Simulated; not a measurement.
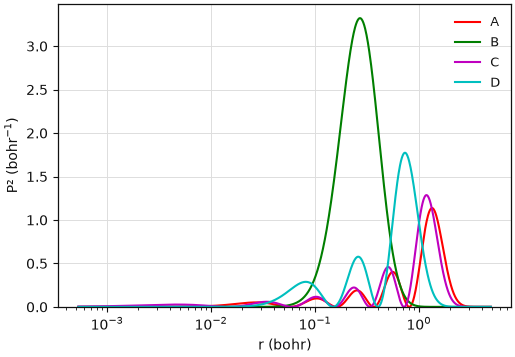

The americium ion Am¹²⁺ in the configuration [Xe] 4f14 5d10 6s2 6p3. Computed with the in-house radial solver: scalar-relativistic Kohn-Sham, r2SCAN, spin-unpolarised, spherical densities, finite nucleus.

The plot shows the radial probability densities P² of 6p, 6s, 4f and 5d.

> Which curve belongs to which orbital?

A is 6p; B is 4f; C is 6s; D is 5d. 4f: outer maximum at 0.271 bohr, ⟨r⟩ = 0.333 bohr, 0 nodes, eigenvalue −656.6 eV; 5d: outer maximum at 0.734 bohr, ⟨r⟩ = 0.790 bohr, 2 nodes, eigenvalue −313.5 eV; 6s: outer maximum at 1.18 bohr, ⟨r⟩ = 1.22 bohr, 5 nodes, eigenvalue −228.1 eV; 6p: outer maximum at 1.34 bohr, ⟨r⟩ = 1.37 bohr, 4 nodes, eigenvalue −187.8 eV.

The run behind this took 0.16 s of wall time on one thread (processor not recorded).
